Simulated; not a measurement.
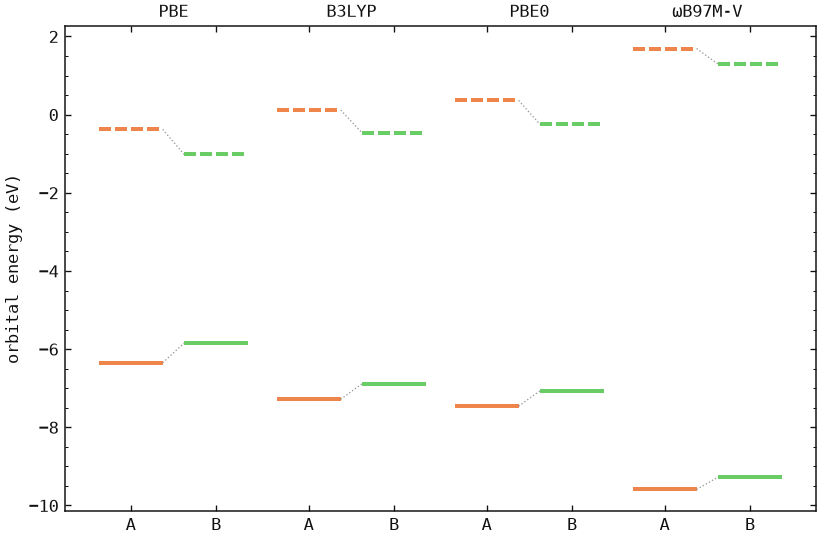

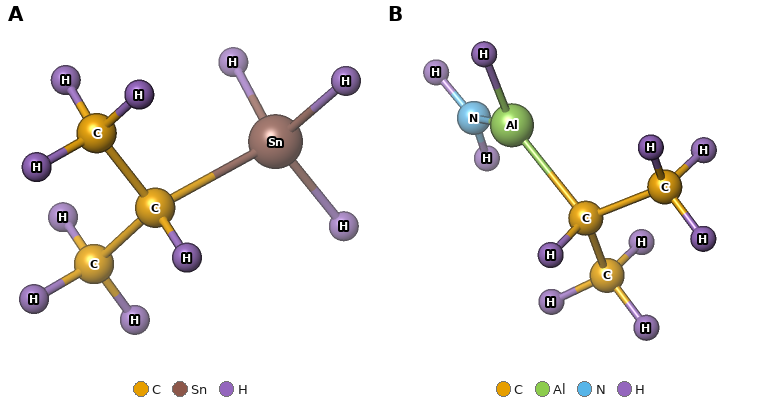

One change: A, C₃H₁₀Sn (SMILES C[CH](C)[SnH3]), becomes B, C₃H₁₀AlN (SMILES C[CH](C)[AlH][NH2]). SnH₃ on C is replaced by AlNH₃ (bound through Al). HOMO (solid) and LUMO (dashed) computed in def2-TZVPP at PBE0-D4/def2-TZVP geometries, both minima by their frequencies, gas phase. Empty levels above zero depend strongly on the basis.

### What does the change do to HOMO and LUMO?

PBE: the HOMO rises by 0.50 eV, the LUMO falls by 0.64 eV, and the separation goes from 5.97 to 4.83 eV. B3LYP: the HOMO rises by 0.40 eV, the LUMO falls by 0.58 eV, and the separation goes from 7.40 to 6.42 eV. PBE0: the HOMO rises by 0.39 eV, the LUMO falls by 0.61 eV, and the separation goes from 7.82 to 6.82 eV. ωB97M-V: the HOMO rises by 0.31 eV, the LUMO falls by 0.40 eV, and the separation goes from 11.28 to 10.57 eV.

### Do the functionals agree on the effect?

They agree on the direction for both levels; the HOMO shift lies between 0.31 and 0.50 eV and the LUMO shift between −0.64 and −0.40 eV, while the separations themselves differ by up to 5.7 eV between functionals.

Known limits of this run: core potentials past krypton; spin-orbit coupling is left out, and with Sn it can shift these values; one conformer of each flexible molecule.
